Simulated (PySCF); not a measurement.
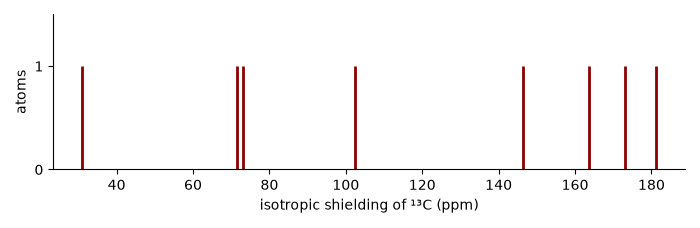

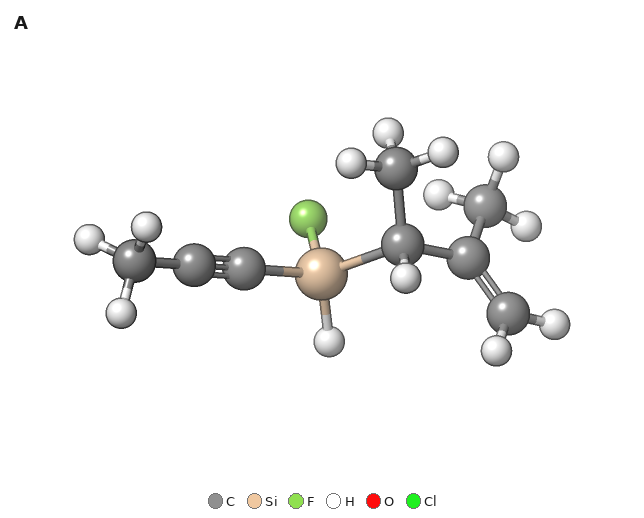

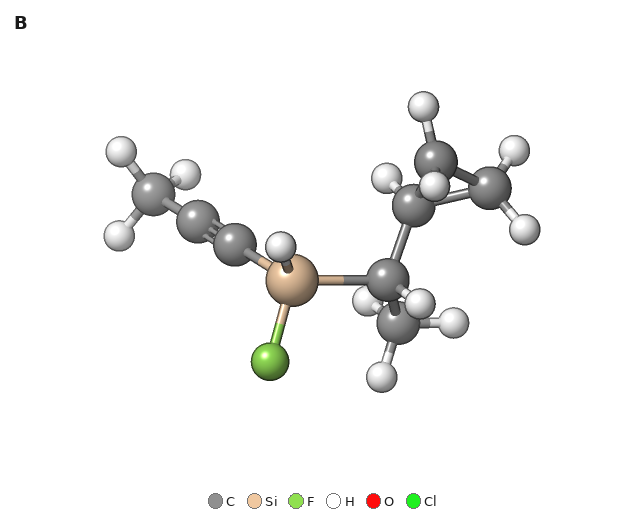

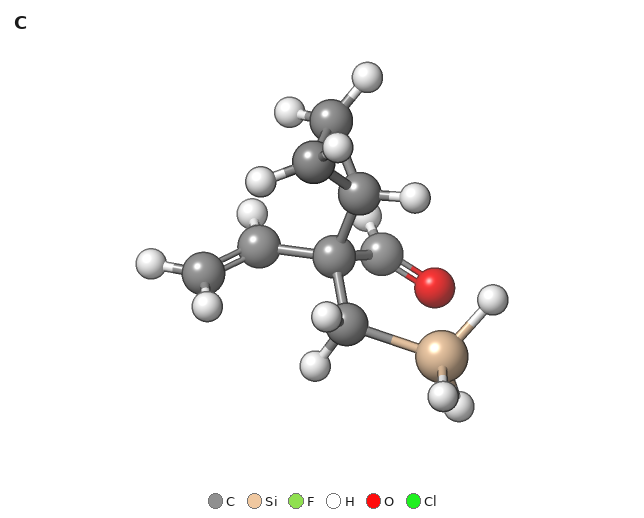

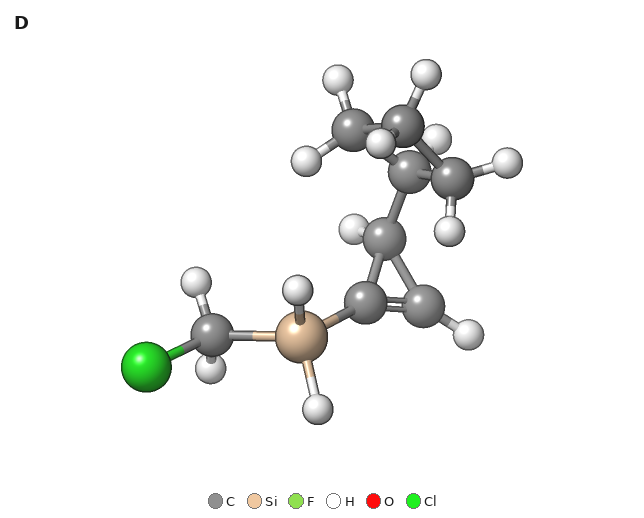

The sticks are computed shieldings of one of the molecules, for one fixed geometry (GFN2-xTB) with near-equal lines merged to their mean. Low shielding means a high chemical shift. Method: GIAO PBE0/pcSseg-1 NMR shielding, non-relativistic, gas phase (PySCF 2.14.0).

### Which molecule gives this pattern?

A, `C=C(C)[C@@H](C)[Si@H](F)C#CC`. Its 8 C atoms give lines at 30.9, 71.4, 73.2, 102.5, 146.3, 163.6, 173.2, 181.3 ppm.

The geometry is semi-empirical. Around Si such bond lengths and angles can be off by a tenth of an ångström or more and by several degrees, and values that hang on the shape move with them.

Cost: 4 timed runs behind this (PBE0/pcSseg-1 NMR shielding; inputs of 23 to 24 atoms) took 1.9 to 2 min of wall time each, on one thread of Arm Neoverse N1. The hosts were shared with other jobs.
